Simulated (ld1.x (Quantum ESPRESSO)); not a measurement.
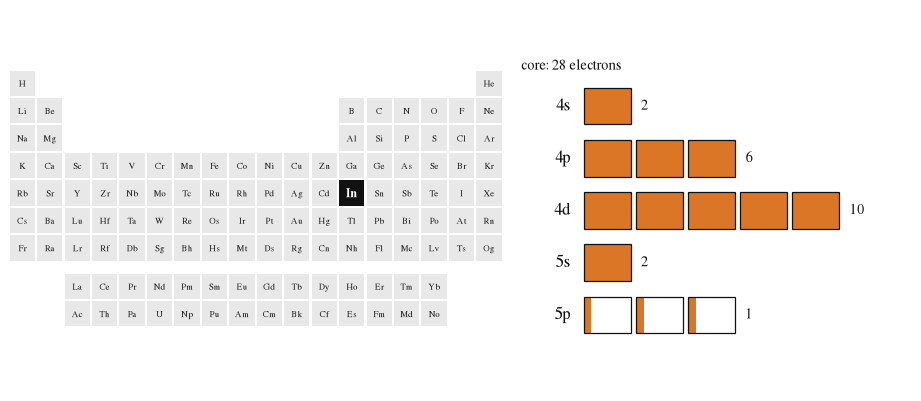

*Left, the place of indium in the periodic table; right, the valence shells of the reference configuration: a box for each of the 2l + 1 orbitals, shaded by the share of the shell that is filled, with the electron count at the right.*

**In: pseudopotential generation**

- system: indium (In, Z = 49), core [Ar] 3d10, reference valence 4s2 4p6 4d10 5s2 5p1, valence charge 21.
- method: PAW potential, BLYP, scalar-relativistic, made with ld1.x (Quantum ESPRESSO) 7.5

### Input
```
 &input
   title='In', zed=49., rel=1, dft='BLYP', iswitch=3,
   config='[Kr] 4d10 5s2 5p1',
   nld=3, rlderiv=1.95, eminld=-11.0, emaxld=5.0, deld=0.04
 /
 &inputp
   pseudotype=3, lpaw=.true., tm=.true., lloc=-1, rcloc=1.15,
   nlcc=.true., rcore=0.75,
   which_augfun='PSQ', rmatch_augfun_nc=.true.,
   file_pseudopw='In.UPF', file_wfcaegen='ae.wfc', file_wfcncgen='nc.wfc', file_beta='beta', file_chi='chi', file_wfcusgen='us.wfc'
 /
6
4S  1  0   2.00   0.00  1.25  1.45  0.0
5S  2  0   2.00   0.00  1.25  1.45  0.0
4P  2  1   6.00   0.00  1.20  1.50  0.0
5P  3  1   1.00   0.00  1.20  1.50  0.0
4D  3  2  10.00   0.00  1.50  1.80  0.0
4D  3  2   0.00   0.05  1.50  1.80  0.0
 &test
   configts(1)='4s2 4p6 4d10 5s2 5p1'
 /
```

Command:
```bash
ld1.x < In.in > In.out
```

### Output
```
     Program LD1 v.7.5
     --------------------------- All-electron run ----------------------------

     In
     scalar relativistic calculation

     atomic number is 49.00
     dft =BLYP   lsd =0 sic =0 latt =0  beta=0.20 tr2=1.0E-14
     Exchange-correlation= BLYP
                           (   1   3   1   3   0   0   0)
     mesh =1241 r(mesh) = 100.30140 a.u. xmin = -7.00 dx = 0.01250
     1 Ry =  13.60569312 eV, c = 137.03599908

     n l     nl                  e(Ry)          e(Ha)          e(eV)
     1 0     1S 1( 2.00)     -2040.2298     -1020.1149    -27758.7412
     2 0     2S 1( 2.00)      -305.4750      -152.7375     -4156.1995
     2 1     2P 1( 6.00)      -274.2023      -137.1012     -3730.7127
     3 0     3S 1( 2.00)       -57.9375       -28.9687      -788.2795
     3 1     3P 1( 6.00)       -47.6991       -23.8496      -648.9793
     4 0     4S 1( 2.00)        -8.7773        -4.3887      -119.4219
     4 1     4P 1( 6.00)        -5.7245        -2.8623       -77.8861
     3 2     3D 1(10.00)       -31.7974       -15.8987      -432.6260
     4 2     4D 1(10.00)        -1.3534        -0.6767       -18.4133
     5 0     5S 1( 2.00)        -0.5998        -0.2999        -8.1605
     5 1     5P 1( 1.00)        -0.1809        -0.0905        -2.4617

     final scf error:  7.7E-15 reached in  27 iterations

     Etot =  -11764.506861 Ry,   -5882.253430 Ha, -160064.270091 eV

     Ekin =   12262.918279 Ry,    6131.459140 Ha,  166845.502898 eV
     Encl =  -28444.669104 Ry,  -14222.334552 Ha, -387009.438812 eV
     Eh   =    4737.458227 Ry,    2368.729114 Ha,   64456.402825 eV
     Exc  =    -320.214263 Ry,    -160.107132 Ha,   -4356.737002 eV

     normalization and overlap integrals

     s(1S/1S) =  1.000000  <r> =   0.0297  <r2> =    0.0012  r(max) =   0.0192
     s(2S/2S) =  1.000000  <r> =   0.1285  <r2> =    0.0195  r(max) =   0.1090
     s(2P/2P) =  1.000000  <r> =   0.1122  <r2> =    0.0154  r(max) =   0.0870
     s(3S/3S) =  1.000000  <r> =   0.3487  <r2> =    0.1390  r(max) =   0.3153
     s(3P/3P) =  1.000000  <r> =   0.3472  <r2> =    0.1399  r(max) =   0.3075
     s(4S/4S) =  1.000000  <r> =   0.8476  <r2> =    0.8137  r(max) =   0.7658
     s(4P/4P) =  1.000000  <r> =   0.9216  <r2> =    0.9723  r(max) =   0.8152
     s(3D/3D) =  1.000000  <r> =   0.3244  <r2> =    0.1251  r(max) =   0.2581
     s(4D/4D) =  1.000000  <r> =   1.1846  <r2> =    1.6891  r(max) =   0.9354
     s(5S/5S) =  1.000000  <r> =   2.6073  <r2> =    7.8228  r(max) =   2.1612
     s(5P/5P) =  1.000000  <r> =   3.7591  <r2> =   16.8270  r(max) =   2.8453

     ------------------------ End of All-electron run ------------------------

     --------------------- Generating PAW atomic setup --------------------

      Generating local potential from pseudized AE potential:
      Matching radius rcloc =   1.1500

      Local pseudo, rcloc= 1.142 Estimated cut-off energy=    19.27 Ry

      Computing core charge for nlcc:

       r > 0.76 : true rho core
       r < 0.76 : rho core = a sin(br)/r    a=   6.79  b=   3.73

      Integrated core pseudo-charge :   1.61
      Wfc-us  4S rcutus= 1.467  Estimated cut-off energy=    26.12 Ry
      Wfc-us  5S rcutus= 1.467  Estimated cut-off energy=    53.08 Ry
      Wfc-us  4P rcutus= 1.504  Estimated cut-off energy=    38.00 Ry
      Wfc-us  5P rcutus= 1.504  Estimated cut-off energy=    70.52 Ry
      Wfc-us  4D rcutus= 1.792  Estimated cut-off energy=    37.06 Ry
      Wfc-us  4D rcutus= 1.792  Estimated cut-off energy=    59.66 Ry

     Required augmentation: PSQ   radius:    1.800000

     Q pseudized with Bessel functions
     Expected ecutrho=     244.8820 due to l1=  1   l2=  2

 %%%%%%%%%%%%%%%%%%%%%%%%%%%%%%%%%%%%%%%%%%%%%%%%%%%%%%%%%%%%%%%%%%%%%%%%%%%%%%
     Error in routine new_paw_hamiltonian (1):
     negative rho
 %%%%%%%%%%%%%%%%%%%%%%%%%%%%%%%%%%%%%%%%%%%%%%%%%%%%%%%%%%%%%%%%%%%%%%%%%%%%%%

     stopping ...
```

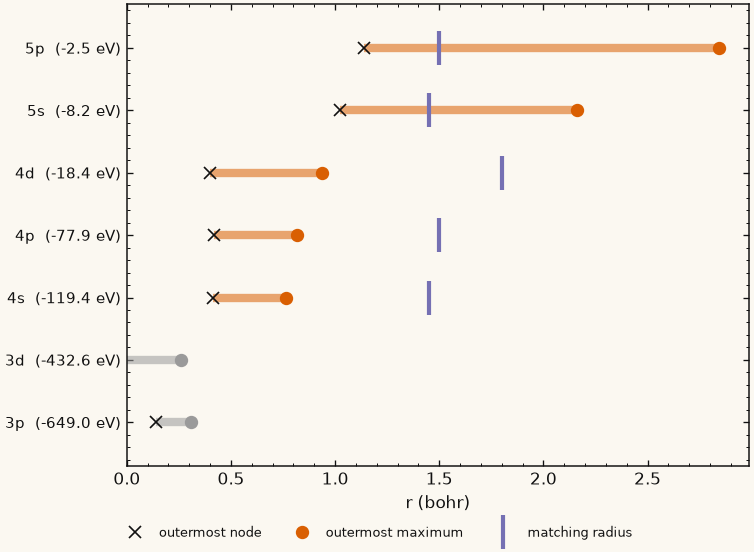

*Outer shells of the all-electron reference atom: each bar runs from the outermost node (or the nucleus) to the outermost maximum of u(r); the tick is the radius chosen for the pseudo-wave. Shells without a tick have no pseudo-wave of their own. Levels, nodes and maxima are from ld1.x, scalar-relativistic.*

- Radii against the shells: 4s: 1.45 bohr, outside the maximum; 4p: 1.50 bohr, outside the maximum; 4d: 1.80 bohr, outside the maximum; 5s: 1.45 bohr, between node and maximum; 5p: 1.50 bohr, between node and maximum.

### Outcome

- outcome: ended with an error
- hardware: 1 CPU thread, shared host

### Diagnosis

The generator stopped with the message “new_paw_hamiltonian: negative rho”. In words: the spherical valence density built from the smooth waves and the augmentation charge turned negative at some radius.

The calculation behind this lasted 0.21 s of wall time on one thread (processor not recorded).
